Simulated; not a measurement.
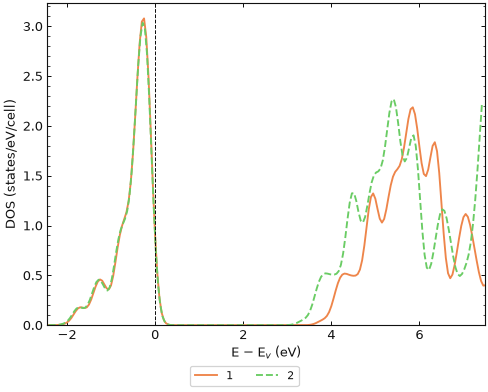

Total densities of states of KH, space group Immm (No. 71), 2 atoms in the cell, rocksalt type, shear (xy) strain +4.7%, by two methods on the same cell. The curves are built from the levels of the k mesh with Gaussians 0.3 eV wide, which also blur the band edges. Each is counted from its own valence-band top.

**Which curve is which? The methods: r2SCAN, PBE.**

1 is r2SCAN; 2 is PBE. r2SCAN gives a gap of 3.78 eV and PBE gives a gap of 3.33 eV.

Settings. r2SCAN: DFT, r2SCAN, plane waves, PAW, no spin polarisation, 8×8×8 k mesh, 500 eV cutoff. PBE: DFT, PBE, plane waves, PAW, no spin polarisation, 8×8×8 k mesh, 420 eV cutoff, Fermi-Dirac smearing of 0.02 eV.

Wall time of the runs with 2 atoms in the input: PBE single point, 0.58 s; r2SCAN single point, 1.2 s. They ran on 4 threads (processor not recorded). The times give a sense of scale, and aren't a controlled comparison. The program was a development build.
